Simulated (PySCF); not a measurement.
# NMR shielding calculation, with input and output: CH6ClNO2Si

CH6ClNO2Si, computed with GIAO PBE0/pcSseg-1 NMR shielding, non-relativistic, gas phase (PySCF 2.14.0).

The geometry comes from this level: PBE0-D3(BJ)/def2-SVP. Figures and captions count atoms from 1; the log counts them from 0 in places.

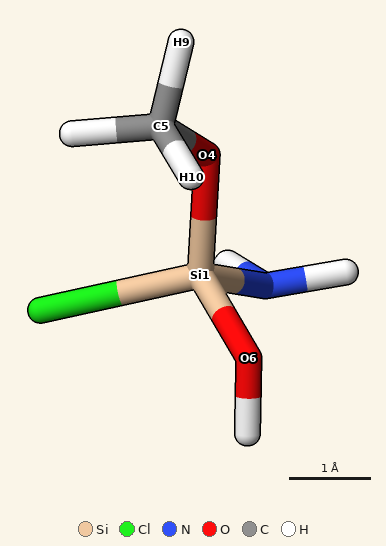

*The input geometry (stick view, seen at an oblique angle; atoms are numbered from 1 in the order of the input).*

Bond lengths as drawn: Cl–Si 2.07 Å, C–H 1.10 Å, C–O 1.40 Å, H–N 1.01 Å, H–O 0.96 Å, N–Si 1.70 Å and O–Si 1.64 to 1.65 Å.

## Results in brief

```tsv
quantity	value
outcome	converged
total energy	−996.185471 hartree
HOMO	−8.10 eV
LUMO	0.84 eV
dipole moment	1.50 D
isotropic shielding, Si	392.6 ppm
isotropic shielding, Cl	921.8 ppm
isotropic shielding, N	233.1 ppm
isotropic shielding, O	268.3 to 285.6 ppm
isotropic shielding, C	131.9 ppm
hardware	1 CPU thread, shared host
wall time	20 s
peak memory	0.84 GiB
```

## Input file
```
{"job": {"kind": "nmr", "xc": "PBE0", "basis": "pcSseg-1"}, "charge": 0, "multiplicity": 1}
Si    -0.525081    -0.545657     0.090735
Cl    -0.213266    -2.376302     1.010238
N     -1.948256     0.089597     0.769176
O      0.797661     0.394233     0.336633
C      2.085979     0.090087    -0.133449
O     -0.646387    -0.737072    -1.542648
H     -2.292402     0.990987     0.457452
H     -2.152091    -0.072844     1.748087
H      2.762383     0.913104     0.140393
H      2.100385    -0.026014    -1.230557
H      2.469196    -0.840793     0.320164
H     -1.360962    -1.302832    -1.849289
```

The first line tells a small driver script what to run in PySCF; the rest is the geometry in Å.

Launched with:
```bash
OMP_NUM_THREADS=1 python <driver script> task.json out
```

## The program's output
```
coarse grid: 11288 points
cycle   1  E = -995.9713537875  dE =  7.178e-01  |g| = 9.520e-01  |ddm| = 3.101e+00
cycle   2  E = -995.8024417583  dE =  1.689e-01  |g| = 1.365e+00  |ddm| = 1.537e+00
cycle   3  E = -996.1325953500  dE = -3.302e-01  |g| = 1.134e-01  |ddm| = 9.979e-01
cycle   4  E = -996.1349034430  dE = -2.308e-03  |g| = 4.421e-02  |ddm| = 1.160e-01
cycle   5  E = -996.1352502739  dE = -3.468e-04  |g| = 1.142e-02  |ddm| = 3.327e-02
cycle   6  E = -996.1352758775  dE = -2.560e-05  |g| = 3.053e-03  |ddm| = 1.103e-02
cycle   7  E = -996.1352773533  dE = -1.476e-06  |g| = 9.072e-04  |ddm| = 2.726e-03
final grid: 100520 points
cycle   8  E = -996.1854493369  dE = -2.015e-05  |g| = 1.113e-02  |ddm| = 1.563e-02
cycle   9  E = -996.1854255641  dE =  2.377e-05  |g| = 1.592e-02  |ddm| = 1.498e-02
cycle  10  E = -996.1854711738  dE = -4.561e-05  |g| = 1.118e-03  |ddm| = 9.433e-03
cycle  11  E = -996.1854714117  dE = -2.379e-07  |g| = 2.612e-04  |ddm| = 9.514e-04
cycle  12  E = -996.1854714258  dE = -1.408e-08  |g| = 6.198e-05  |ddm| = 2.137e-04
cycle  13  E = -996.1854714263  dE = -5.150e-10  |g| = 3.100e-05  |ddm| = 5.735e-05
```

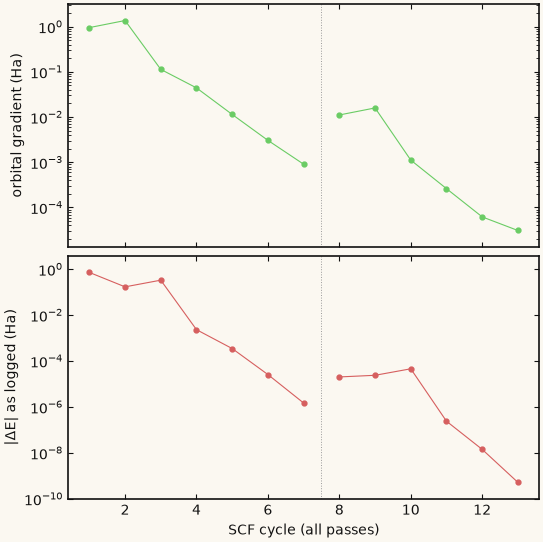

*Convergence of the self-consistent field: orbital gradient and size of the energy change against the SCF cycle. The dotted line marks the change from a coarse to the final integration grid.*

The first 7 cycles use a coarse grid, the final grid takes over at cycle 8, and the field converges after 13 cycles in all.

```
converged SCF energy = -996.1854714263

GIAO shielding tensors (ppm)
atom      isotropic    diamagn.    paramagn.     s11        s22        s33       span
  0 Si     392.625     880.250    -487.626    361.685    404.218    411.970     50.285
  1 Cl     921.828    1149.601    -227.773    818.955    878.599   1067.931    248.976
  2 N      233.065     320.133     -87.068    202.717    225.143    271.335     68.618
  3 O      285.607     398.540    -112.933    215.276    304.804    336.742    121.466
  4 C      131.877     241.550    -109.673    105.288    106.841    183.502     78.214
  5 O      268.330     389.462    -121.132    241.547    262.260    301.183     59.636
  6 H       30.396      31.328      -0.931     23.318     25.588     42.283     18.966
  7 H       30.306      30.553      -0.247     23.112     27.121     40.685     17.574
  8 H       27.636      27.554       0.082     23.170     25.097     34.642     11.472
  9 H       27.524      28.355      -0.831     22.846     25.643     34.083     11.237
 10 H       27.567      28.167      -0.600     22.782     26.290     33.630     10.848
 11 H       29.519      30.185      -0.666     21.968     24.312     42.277     20.309
```

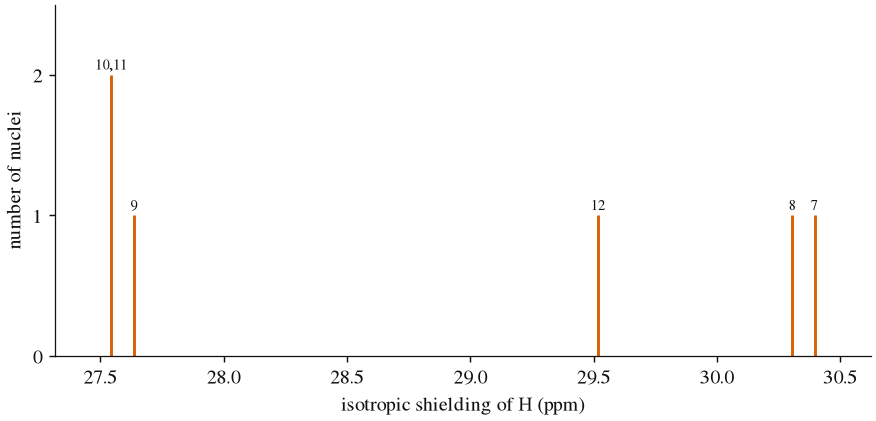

*Isotropic shieldings of the hydrogen nuclei in this fixed geometry, labelled by atom number; shielding grows to the right, so chemical shift grows to the left.*

The least shielded is H10 (27.5 ppm), the most shielded H7 (30.4 ppm).

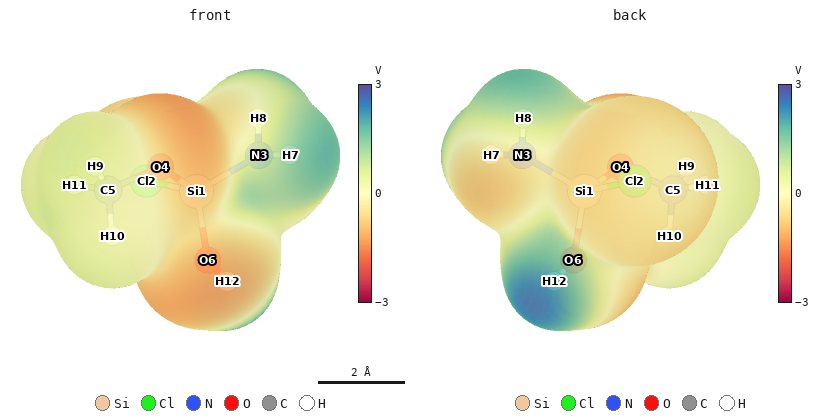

*The electrostatic potential painted on the density surface at 0.002 e/bohr³, seen at a tilt and from behind; the colour scale runs from red (negative) to blue (positive).*

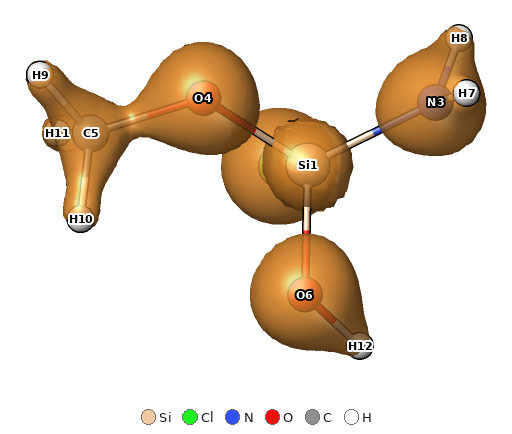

*Isosurface of the electron density at 1.5 e/Å³ (orange), seen face on.*

At this value the surface falls into five separate pieces. It is pinched off along the Si–O (1.64 Å), Si–N (1.70 Å) and Si–Cl (2.07 Å) contacts. On the grid the lowest density along these lines, outside the cores, is 1.7 e/Å³ (C–O, 1.40 Å), 1 e/Å³ (Si–O, 1.64 Å), 0.99 e/Å³ (Si–N, 1.70 Å) and 0.64 e/Å³ (Si–Cl, 2.07 Å).

Hardware used: one thread of Arm Neoverse V1. The machine was shared with other jobs.
